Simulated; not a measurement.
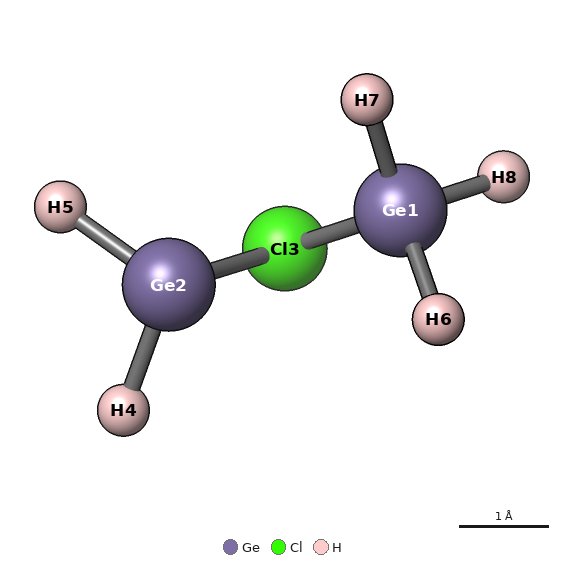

Orthographic view with a scale bar. Computed geometry: PBE0-D4/def2-TZVP saddle-point search.

Write Cartesian coordinates in Å in the frame of the picture: x to the right, y up, z towards the viewer, origin at the mean of the atomic positions.

```xyz
8
ClGe2H5
Ge   1.21   0.39   0.24
Ge  -1.41  -0.45   0.31
Cl  -0.10  -0.04  -1.71
H   -1.92  -1.87  -0.11
H   -2.63   0.43  -0.12
H    1.64  -0.85   1.05
H    0.83   1.64   1.04
H    2.38   0.77  -0.70
```

Time and hardware: the calculation behind this (8 atoms in its input) took 44 s of wall time on 4 threads of Intel Xeon at 2.5 GHz. The host was shared with other jobs. The program was a development build.
